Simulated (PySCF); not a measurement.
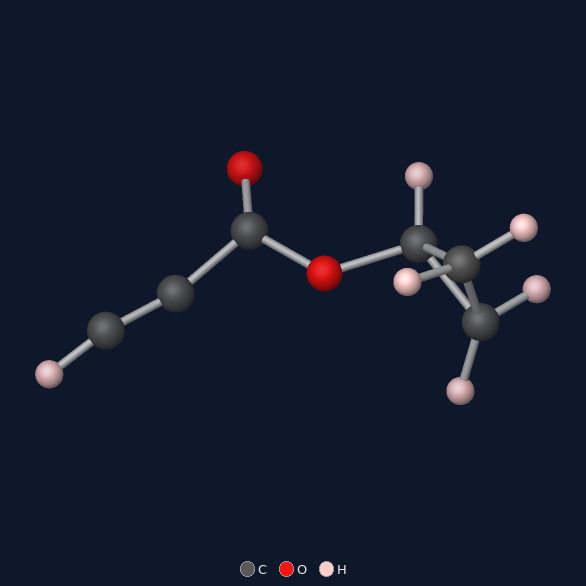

The picture shows a molecular structure as a ball-and-stick model. Every bond is drawn as one stick, whatever its order.

Geometry: a distorted geometry made from a computed GFN2-xTB structure, not a minimum.

**Count the atoms of each element.**

C6H6O2, 14 atoms: 6 carbon, 6 hydrogen and 2 oxygen.

**Does it have rings?**

Independent rings (smallest set): 1 of 3 members.

**Write the SMILES.**

C#CC(=O)OC1CC1

**Name some functional groups or characteristic bonds that it holds.**

Among them: ester, alkyne.

The PBE0/pcSseg-1 NMR shielding run behind this (14 atoms in its input) took 23 s (wall time) on one thread of Arm Neoverse V1, with a peak memory of 0.79 GiB. The host was shared, so the time is rough.
